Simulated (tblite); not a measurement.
Geometry relaxation, with input and output: C5H6BCl3 (part 1 of 4)

System: C5H6BCl3, SMILES CBCC#CC(Cl)(Cl)Cl.
Method: GFN2-xTB geometry optimisation, gas phase (tblite 0.8.0).

It belongs to a series of runs on one base structure; here: constitutional isomer.

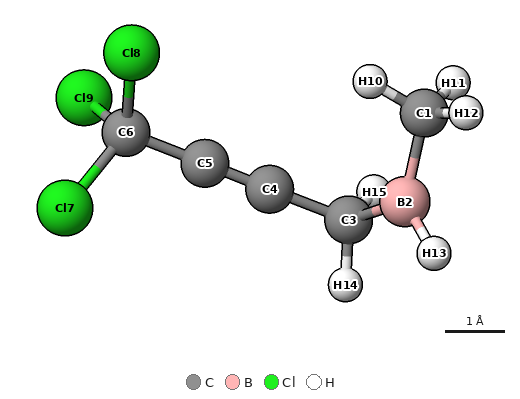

Figure 1. The structure as given in the input (ball-and-stick view, seen at a tilt; atoms are numbered from 1 in the order of the input). Bond lengths as drawn: B–C 1.59 to 1.61 Å, B–H 1.17 Å, C–C 1.20 to 1.46 Å, C–Cl 1.78 to 1.79 Å and C–H 1.10 to 1.12 Å.

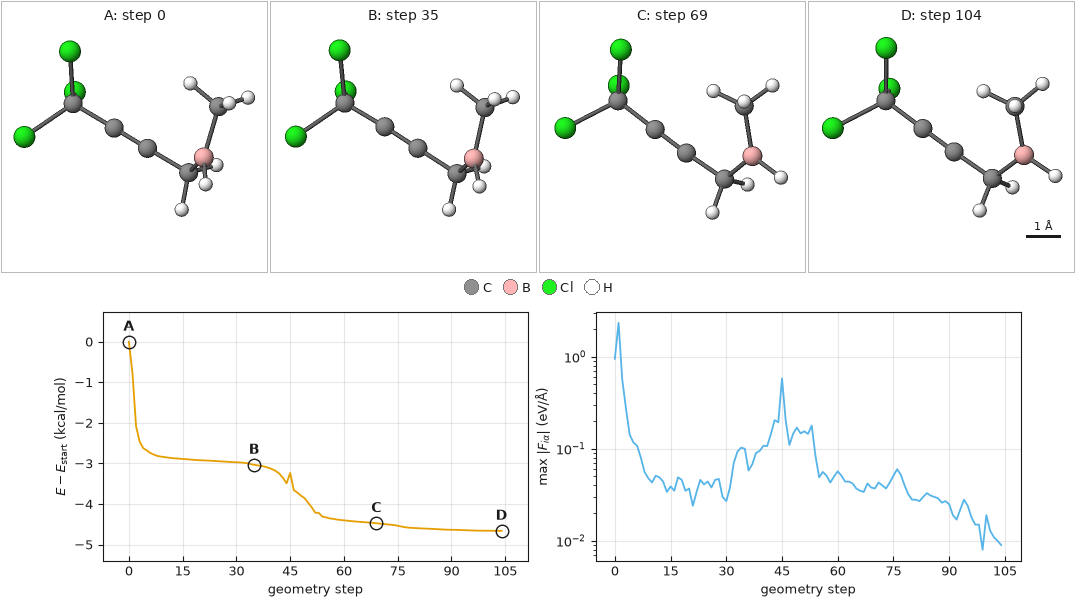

Figure 2. Frames of the relaxation (ball-and-stick view, seen at a tilt) above the curves, on which the letters mark them (steps are counted from 0).

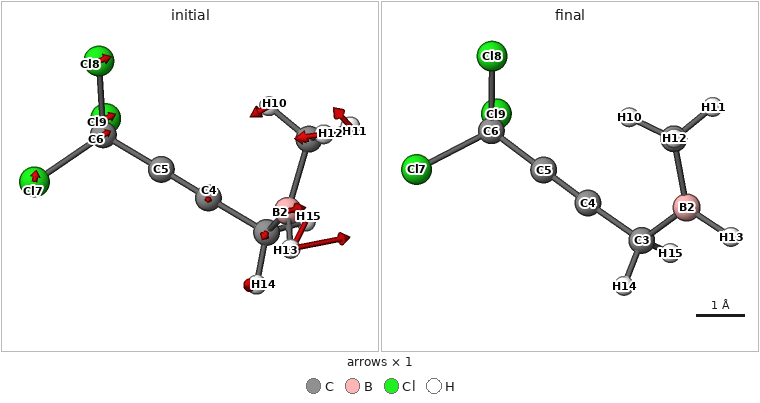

Figure 3. Before (left) and after (right) the relaxation, at one scale (ball-and-stick view, seen at a tilt). The red arrows give the displacements, at true length. H13 moves most after the best rigid fit: 1.50 Å. Largest moves by element: H 1.50 Å, B 0.49 Å, C 0.32 Å, Cl 0.30 Å. Distances before and after: C5–C6 1.461 → 1.426 Å, C1–H12 1.119 → 1.090 Å, C3–C4 1.462 → 1.437 Å, C1–B2 1.587 → 1.563 Å. Among the angles that change: B2–C3–C4 109.5° → 115.7°, H14–C3–H15 110.0° → 105.6°, B2–C1–H10 110.5° → 114.5°. Over 104 geometry steps the energy falls by 4.66 kcal/mol. The largest force component goes from 0.95 to 0.009 eV/Å. (Atoms are counted from 1 in the order of the input.)

The input that produced these results follows, with the program's output.

The input
```
{"job": {"kind": "relax", "xc": "GFN2-xTB", "basis": "xTB"}, "charge": 0, "multiplicity": 1}
C     -2.162300     0.782200     0.626200
B     -1.880600    -0.457600    -0.323000
C     -0.641900    -1.437100    -0.013800
C      0.611000    -0.694300    -0.145100
C      1.648700    -0.097300    -0.225500
C      2.901300     0.644300    -0.351700
Cl     3.575400     0.430800    -1.986300
Cl     2.609900     2.377600    -0.053800
Cl     4.072600     0.033300     0.853400
H     -1.312800     1.481900     0.608500
H     -2.338100     0.433500     1.665400
H     -3.082400     1.310300     0.271700
H     -2.603700    -0.692600    -1.208800
H     -0.654000    -2.269800    -0.749900
H     -0.747500    -1.837200     1.010800
```

The first line tells a small driver script what to run in tblite; the rest is the geometry in Å.

Command:
```bash
OMP_NUM_THREADS=1 python <driver script> task.json out
```

The program's output
```
step      E/eV     max force
  0    -777.35299    1.142
  1    -777.38643    2.685
  2    -777.44317    0.595
  3    -777.45967    0.392
  4    -777.46664    0.146
  5    -777.46918    0.145
  6    -777.47191    0.145
  7    -777.47367    0.094
  8    -777.47506    0.073
  9    -777.47576    0.066
 10    -777.47629    0.057
 11    -777.47681    0.057
 12    -777.47729    0.053
 13    -777.47765    0.051
 14    -777.47793    0.046
 15    -777.47822    0.043
 16    -777.47853    0.043
 17    -777.47884    0.050
 18    -777.47914    0.047
 19    -777.47943    0.041
 20    -777.47965    0.041
 21    -777.47982    0.029
 22    -777.47998    0.035
 23    -777.48019    0.046
 24    -777.48044    0.049
 25    -777.48068    0.048
 26    -777.48091    0.047
 27    -777.48115    0.051
 28    -777.48140    0.052
 29    -777.48162    0.038
 30    -777.48178    0.039
 31    -777.48197    0.043
 32    -777.48230    0.078
 33    -777.48288    0.106
 34    -777.48373    0.118
 35    -777.48454    0.110
 36    -777.48515    0.065
 37    -777.48575    0.070
 38    -777.48658    0.098
 39    -777.48775    0.119
 40    -777.48924    0.120
 41    -777.49116    0.112
 42    -777.49401    0.157
 43    -777.49851    0.214
 44    -777.50429    0.256
 45    -777.49326    0.665
 46    -777.51150    0.225
 47    -777.51418    0.132
 48    -777.51744    0.182
 49    -777.52010    0.208
 50    -777.52491    0.169
 51    -777.52985    0.197
 52    -777.53571    0.152
 53    -777.53598    0.185
 54    -777.53990    0.097
 55    -777.54064    0.060
 56    -777.54177    0.064
 57    -777.54226    0.062
 58    -777.54298    0.052
 59    -777.54345    0.053
 60    -777.54387    0.067
 61    -777.54427    0.052
 62    -777.54465    0.049
 63    -777.54502    0.046
 64    -777.54535    0.048
 65    -777.54564    0.042
 66    -777.54591    0.041
 67    -777.54620    0.050
 68    -777.54653    0.063
 69    -777.54692    0.054
 70    -777.54735    0.044
 71    -777.54777    0.049
 72    -777.54814    0.047
 73    -777.54850    0.045
 74    -777.54894    0.049
 75    -777.54959    0.081
 76    -777.55042    0.099
 77    -777.55118    0.082
 78    -777.55165    0.049
 79    -777.55191    0.039
 80    -777.55212    0.037
 81    -777.55235    0.039
 82    -777.55255    0.037
 83    -777.55271    0.033
 84    -777.55287    0.037
 85    -777.55305    0.035
 86    -777.55327    0.043
 87    -777.55350    0.041
 88    -777.55370    0.032
 89    -777.55384    0.027
 90    -777.55392    0.027
 91    -777.55401    0.026
 92    -777.55409    0.020
 93    -777.55425    0.033
 94    -777.55440    0.037
 95    -777.55458    0.029
 96    -777.55472    0.018
 97    -777.55482    0.015
 98    -777.55487    0.015
 99    -777.55491    0.011
100    -777.55494    0.022
101    -777.55497    0.018
102    -777.55502    0.013
103    -777.55504    0.013
104    -777.55506    0.009
```

Trajectory as extended XYZ (Å, eV, eV/Å), 54 of the 105 frames kept, from step=0 to step=104
```
15
Properties=species:S:1:pos:R:3:forces:R:3 step=0 energy=-777.35299
C    -2.1623    0.7822    0.6262   -0.6520  -0.1760  -0.4550
B    -1.8806   -0.4576   -0.3230    0.1210   0.2140   0.5050
C    -0.6419   -1.4371   -0.0138    0.0030   0.2280  -0.5290
C     0.6110   -0.6943   -0.1451   -0.7710  -0.7140   0.2890
C     1.6487   -0.0973   -0.2255    0.9070   0.5790  -0.1530
C     2.9013    0.6443   -0.3517   -0.9500  -0.6130   0.1640
Cl    3.5754    0.4308   -1.9863    0.0380   0.0320  -0.0030
Cl    2.6099    2.3776   -0.0538    0.0460   0.0360  -0.0110
Cl    4.0726    0.0333    0.8534    0.0350   0.0570  -0.0410
H    -1.3128    1.4819    0.6085   -0.4180  -0.2640   0.2370
H    -2.3381    0.4335    1.6654    0.2350   0.4380  -0.5980
H    -3.0824    1.3103    0.2717    0.8260  -0.1890   0.5470
H    -2.6037   -0.6926   -1.2088    0.0150  -0.0600  -0.0850
H    -0.6540   -2.2698   -0.7499    0.2890   0.3280   0.5810
H    -0.7475   -1.8372    1.0108    0.2770   0.1040  -0.4500
15
Properties=species:S:1:pos:R:3:forces:R:3 step=2 energy=-777.44317
C    -2.1806    0.7756    0.6117    0.5610  -0.1840   0.0730
B    -1.8782   -0.4510   -0.3079   -0.2140  -0.1380  -0.2800
C    -0.6439   -1.4293   -0.0294    0.1460   0.4520   0.2140
C     0.6125   -0.7029   -0.1374   -0.2490  -0.3010   0.1250
C     1.6492   -0.0952   -0.2282   -0.2510  -0.1150  -0.0190
C     2.8729    0.6257   -0.3465    0.1030   0.0430   0.0140
Cl    3.5768    0.4319   -1.9863   -0.0600   0.0070   0.1030
Cl    2.6115    2.3789   -0.0542    0.0020  -0.1040  -0.0170
Cl    4.0740    0.0353    0.8520   -0.0670   0.0400  -0.0720
H    -1.3284    1.4720    0.6169   -0.2920  -0.2060   0.1150
H    -2.3300    0.4489    1.6450    0.0750   0.1780  -0.1050
H    -3.0566    1.3056    0.2898   -0.3090   0.3420   0.0240
H    -2.6022   -0.6946   -1.2106    0.1730  -0.0040   0.1500
H    -0.6437   -2.2597   -0.7309    0.1950  -0.1110   0.0010
H    -0.7376   -1.8333    0.9942    0.1880   0.1020  -0.3270
15
Properties=species:S:1:pos:R:3:forces:R:3 step=4 energy=-777.46664
C    -2.1733    0.7691    0.6075   -0.1220   0.0130  -0.0580
B    -1.8837   -0.4542   -0.3131   -0.0030  -0.0410  -0.0680
C    -0.6427   -1.4161   -0.0294   -0.0870  -0.0480  -0.0830
C     0.6092   -0.7124   -0.1311    0.0110  -0.0190   0.0550
C     1.6401   -0.0988   -0.2296    0.0340   0.0400  -0.0170
C     2.8684    0.6220   -0.3448    0.0050  -0.0030  -0.0010
Cl    3.5747    0.4323   -1.9824   -0.0590  -0.0130   0.0570
Cl    2.6117    2.3752   -0.0549   -0.0300  -0.0780  -0.0050
Cl    4.0717    0.0372    0.8491   -0.0540   0.0030  -0.0260
H    -1.3389    1.4644    0.6232    0.1000   0.0310   0.0430
H    -2.3251    0.4582    1.6385    0.0450   0.0150   0.0860
H    -3.0578    1.3151    0.2967   -0.0410   0.1270   0.0590
H    -2.5967   -0.6960   -1.2072   -0.0220  -0.0730  -0.0680
H    -0.6336   -2.2591   -0.7246    0.1420   0.0090   0.0210
H    -0.7284   -1.8289    0.9804    0.0810   0.0360   0.0050
15
Properties=species:S:1:pos:R:3:forces:R:3 step=6 energy=-777.47191
C    -2.1772    0.7684    0.6036   -0.0420   0.0810   0.0490
B    -1.8864   -0.4568   -0.3184   -0.0280   0.0560   0.0110
C    -0.6460   -1.4138   -0.0338    0.0450  -0.0580  -0.0030
C     0.6095   -0.7161   -0.1257    0.0460   0.0840  -0.0070
C     1.6374   -0.0985   -0.2310   -0.0160  -0.0050   0.0060
C     2.8665    0.6201   -0.3441   -0.0170  -0.0070   0.0000
Cl    3.5705    0.4315   -1.9782   -0.0230  -0.0270  -0.0290
Cl    2.6098    2.3696   -0.0553   -0.0470   0.0070   0.0120
Cl    4.0679    0.0378    0.8469   -0.0040  -0.0320   0.0320
H    -1.3377    1.4625    0.6278    0.0410  -0.0240  -0.0190
H    -2.3205    0.4627    1.6401    0.0160  -0.0140   0.0010
H    -3.0602    1.3260    0.3030    0.0090   0.0520   0.0410
H    -2.5965   -0.7013   -1.2109   -0.0620  -0.0750  -0.1080
H    -0.6211   -2.2591   -0.7218    0.0810  -0.0460  -0.0560
H    -0.7203   -1.8250    0.9758    0.0020   0.0100   0.0670
15
Properties=species:S:1:pos:R:3:forces:R:3 step=8 energy=-777.47506
C    -2.1812    0.7725    0.6040    0.0520   0.0020   0.0230
B    -1.8903   -0.4559   -0.3225   -0.0350   0.0210   0.0080
C    -0.6454   -1.4155   -0.0362    0.0420   0.0130   0.0340
C     0.6096   -0.7145   -0.1226   -0.0350   0.0560  -0.0300
C     1.6367   -0.0975   -0.2316   -0.0080  -0.0110   0.0150
C     2.8653    0.6192   -0.3437   -0.0050   0.0020   0.0040
Cl    3.5661    0.4291   -1.9771    0.0000  -0.0260  -0.0560
Cl    2.6053    2.3663   -0.0547   -0.0380   0.0470   0.0170
Cl    4.0649    0.0360    0.8475    0.0150  -0.0350   0.0430
H    -1.3339    1.4600    0.6294   -0.0120  -0.0410  -0.0430
H    -2.3167    0.4644    1.6421   -0.0100  -0.0130  -0.0420
H    -3.0624    1.3374    0.3096    0.0380   0.0180   0.0410
H    -2.5997   -0.7095   -1.2193   -0.0010  -0.0220  -0.0090
H    -0.6075   -2.2621   -0.7237    0.0290  -0.0130  -0.0230
H    -0.7149   -1.8219    0.9771   -0.0320   0.0000   0.0180
15
Properties=species:S:1:pos:R:3:forces:R:3 step=10 energy=-777.47629
C    -2.1808    0.7740    0.6048    0.0220  -0.0430  -0.0310
B    -1.8932   -0.4550   -0.3237    0.0030  -0.0430  -0.0070
C    -0.6440   -1.4161   -0.0358   -0.0340   0.0260   0.0010
C     0.6076   -0.7104   -0.1233   -0.0420   0.0290  -0.0140
C     1.6368   -0.0973   -0.2309    0.0130   0.0050   0.0100
C     2.8649    0.6192   -0.3435    0.0130   0.0110   0.0020
Cl    3.5642    0.4267   -1.9797   -0.0090  -0.0100  -0.0050
Cl    2.6014    2.3674   -0.0535   -0.0140   0.0070   0.0060
Cl    4.0644    0.0334    0.8500   -0.0100  -0.0080   0.0040
H    -1.3320    1.4574    0.6273    0.0210  -0.0130  -0.0310
H    -2.3160    0.4638    1.6413   -0.0040  -0.0170  -0.0100
H    -3.0608    1.3426    0.3143    0.0340   0.0130   0.0280
H    -2.6010   -0.7137   -1.2228    0.0210   0.0050   0.0370
H    -0.6010   -2.2633   -0.7254    0.0080   0.0360   0.0290
H    -0.7150   -1.8208    0.9790   -0.0230   0.0020  -0.0170
15
Properties=species:S:1:pos:R:3:forces:R:3 step=12 energy=-777.47729
C    -2.1787    0.7723    0.6036   -0.0110  -0.0170  -0.0210
B    -1.8955   -0.4570   -0.3246    0.0150  -0.0350  -0.0010
C    -0.6448   -1.4145   -0.0353   -0.0310   0.0120  -0.0170
C     0.6036   -0.7040   -0.1249   -0.0070   0.0240   0.0110
C     1.6370   -0.0972   -0.2296    0.0050   0.0120   0.0030
C     2.8651    0.6198   -0.3431    0.0010   0.0030   0.0000
Cl    3.5621    0.4240   -1.9822   -0.0160   0.0080   0.0450
Cl    2.5972    2.3690   -0.0521    0.0120  -0.0340  -0.0060
Cl    4.0632    0.0307    0.8524   -0.0260   0.0190  -0.0300
H    -1.3291    1.4537    0.6230    0.0490  -0.0120  -0.0150
H    -2.3154    0.4620    1.6393    0.0190  -0.0240   0.0120
H    -3.0565    1.3477    0.3205    0.0150  -0.0010  -0.0080
H    -2.6008   -0.7170   -1.2233   -0.0070   0.0020   0.0140
H    -0.5950   -2.2617   -0.7247   -0.0090   0.0340   0.0300
H    -0.7169   -1.8197    0.9792   -0.0090   0.0080  -0.0170
15
Properties=species:S:1:pos:R:3:forces:R:3 step=14 energy=-777.47793
C    -2.1771    0.7702    0.6018    0.0060   0.0150   0.0150
B    -1.8968   -0.4601   -0.3254   -0.0160   0.0180   0.0030
C    -0.6464   -1.4121   -0.0356    0.0160   0.0050   0.0020
C     0.6003   -0.6982   -0.1251    0.0050   0.0130   0.0230
C     1.6368   -0.0967   -0.2284   -0.0160   0.0070   0.0010
C     2.8649    0.6201   -0.3427   -0.0190  -0.0060   0.0040
Cl    3.5597    0.4227   -1.9812   -0.0040   0.0110   0.0260
Cl    2.5950    2.3680   -0.0514    0.0170  -0.0140  -0.0050
Cl    4.0609    0.0300    0.8523   -0.0060   0.0160  -0.0150
H    -1.3246    1.4497    0.6192    0.0310  -0.0340  -0.0060
H    -2.3135    0.4597    1.6381    0.0320  -0.0170   0.0000
H    -3.0526    1.3514    0.3243    0.0040  -0.0130  -0.0300
H    -2.6012   -0.7194   -1.2231   -0.0320  -0.0090  -0.0130
H    -0.5911   -2.2589   -0.7227   -0.0150  -0.0030  -0.0090
H    -0.7186   -1.8182    0.9780   -0.0040   0.0100   0.0040
15
Properties=species:S:1:pos:R:3:forces:R:3 step=16 energy=-777.47853
C    -2.1751    0.7692    0.6011    0.0240   0.0070   0.0130
B    -1.8991   -0.4618   -0.3261   -0.0300   0.0290  -0.0100
C    -0.6473   -1.4096   -0.0357    0.0070  -0.0020   0.0120
C     0.5972   -0.6925   -0.1234   -0.0070  -0.0150   0.0220
C     1.6357   -0.0953   -0.2273   -0.0260   0.0030   0.0020
C     2.8636    0.6202   -0.3420   -0.0160   0.0010   0.0070
Cl    3.5572    0.4224   -1.9784    0.0120   0.0040  -0.0230
Cl    2.5945    2.3663   -0.0513    0.0090   0.0350   0.0030
Cl    4.0585    0.0307    0.8510    0.0240  -0.0020   0.0200
H    -1.3178    1.4436    0.6154    0.0060  -0.0350   0.0040
H    -2.3093    0.4560    1.6373    0.0280   0.0030  -0.0110
H    -3.0489    1.3535    0.3250    0.0070  -0.0100  -0.0200
H    -2.6040   -0.7221   -1.2234   -0.0300  -0.0080  -0.0060
H    -0.5891   -2.2564   -0.7215   -0.0090  -0.0190  -0.0280
H    -0.7204   -1.8161    0.9774   -0.0010   0.0090   0.0160
```

Cost: the GFN2-xTB geometry optimisation behind this (15 atoms in its input) took 1.7 s of wall time on one thread of Arm Neoverse N1, with a peak memory of 0.18 GiB. The host was shared with other jobs.
